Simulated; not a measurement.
```xyz
6
charge 0, multiplicity 1
C     0.1737   -0.0333   -0.3202
H     0.4234   -1.0890   -0.3533
H     0.2403    0.5100   -1.2574
C    -0.6022    1.2237    2.0601
H    -0.6688    0.6804    2.9973
H    -0.8519    2.2794    2.0932
```

Geometry: a fixed input geometry, not necessarily a minimum.

Work out the structure from the coordinates.

It has 6 atoms: 2 carbon and 4 hydrogen (C₂H₄). Judged by distances it falls into 2 fragments: CH2, CH2. All atoms lie on one plane. Coordination: 2 C bent.

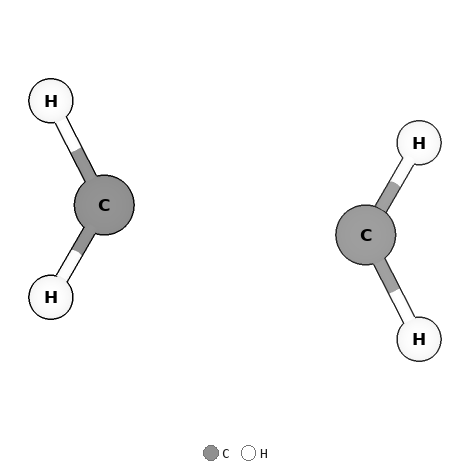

Figure made from data computed with an electronic-structure code.
